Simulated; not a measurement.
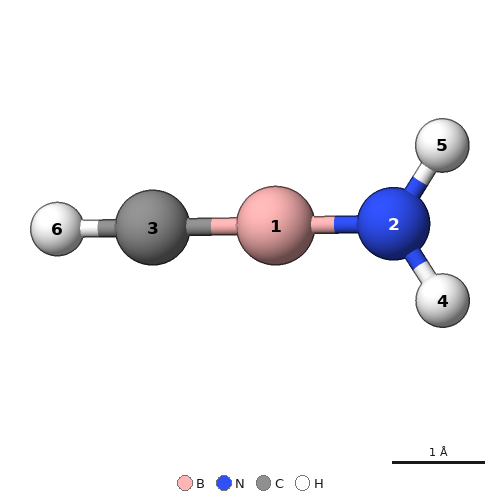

The atoms are numbered. The species has charge +1 and is a spin singlet. The geometry was computed by an optimisation with PBE0-D4/def2-TZVP. No frequency run is at hand to confirm it as a minimum.

What are the angles N2–B1–C3, B1–N2–H4, H4–N2–H5, B1–C3–H6?

| angle | degrees |
| --- | --- |
| N2–B1–C3 | 180.0 |
| B1–N2–H4 | 123.0 |
| H4–N2–H5 | 114.0 |
| B1–C3–H6 | 180.0 |

Time and hardware: the PBE0-D4/def2-TZVP run behind this (6 atoms in its input) took 5.5 s of wall time on 2 threads of Arm Neoverse V2. The host was shared with other jobs. The program was a development build.
